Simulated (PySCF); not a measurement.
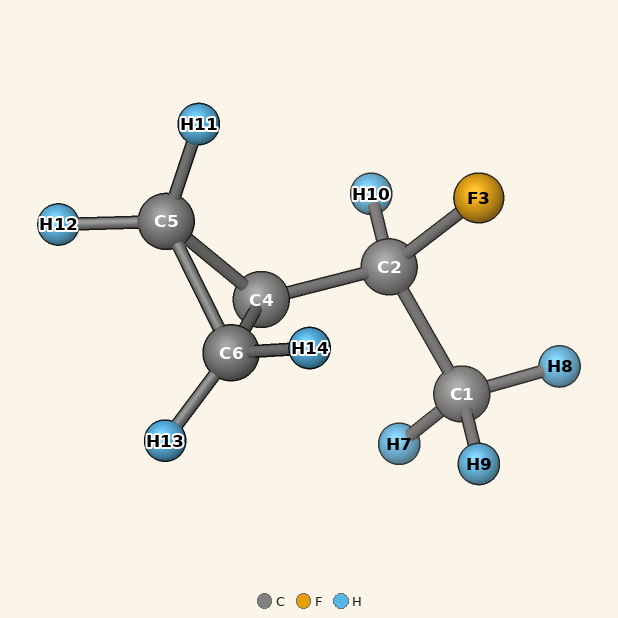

State: neutral, doublet. Computed geometry: GFN2-xTB optimisation. No frequency run is at hand to confirm it as a minimum. Computed with UKS B3LYP, pcH-1 on C F H, non-relativistic (PySCF 2.14.0). Fermi-contact and spin-dipolar terms alone, no spin-orbit part.

Which nucleus has the largest dipolar (anisotropic) hyperfine coupling?

Answer. 19F at F3: principal values −115.4, −107.3, 222.7 MHz.

List the isotropic and dipolar parts for the nuclei with the largest dipolar parts, one of each equivalent set.

```tsv
atom	isotope	a_iso (MHz)	dipolar part (MHz)
F3	19F	202.1	−115.4, −107.3, 222.7
C4	13C	243.6	−75.8, −71.3, 147.1
H10	1H	3.1	−6.9, −3.7, 10.7
H12	1H	80.5	−6.3, −3.9, 10.2
H13	1H	82.2	−6.1, −3.8, 10.0
H11	1H	53.8	−5.1, −2.1, 7.2
H14	1H	51.8	−5.0, −2.1, 7.1
H7	1H	6.7	−4.3, −2.6, 6.8
```

Timing: the PySCF run behind this (14 atoms in its input) took 46 s on one thread of Arm Neoverse V1, with a peak memory of 0.83 GiB. The host was shared with other jobs.
